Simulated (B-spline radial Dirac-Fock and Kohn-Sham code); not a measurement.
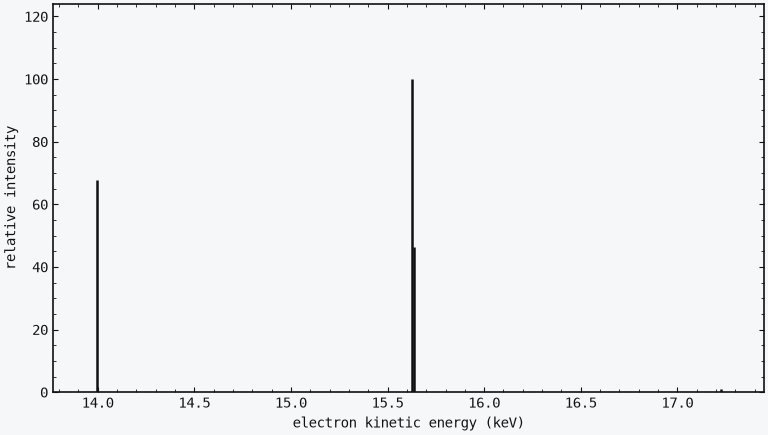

The Auger multiplet of an L2 hole with both final holes in M23, as sticks. Kinetic energies count from the vacuum level; very weak lines are left out. Lines are named by their largest jj component, which in light atoms can differ from the customary names. Species: atomic Lr ([Rn] 5f13 7s2 7p2), which is not the ground configuration. Computed with a B-spline radial code: Dirac–Fock ΔSCF energies in intermediate coupling of the two holes, Coulomb rates, valence shells as spectators.

> How wide is the L2 level from this decay?

0.558 eV from this multiplet.

> Which line is strongest?

L2-M2M3 J=2 at 15.62 keV, 46 % of the multiplet.
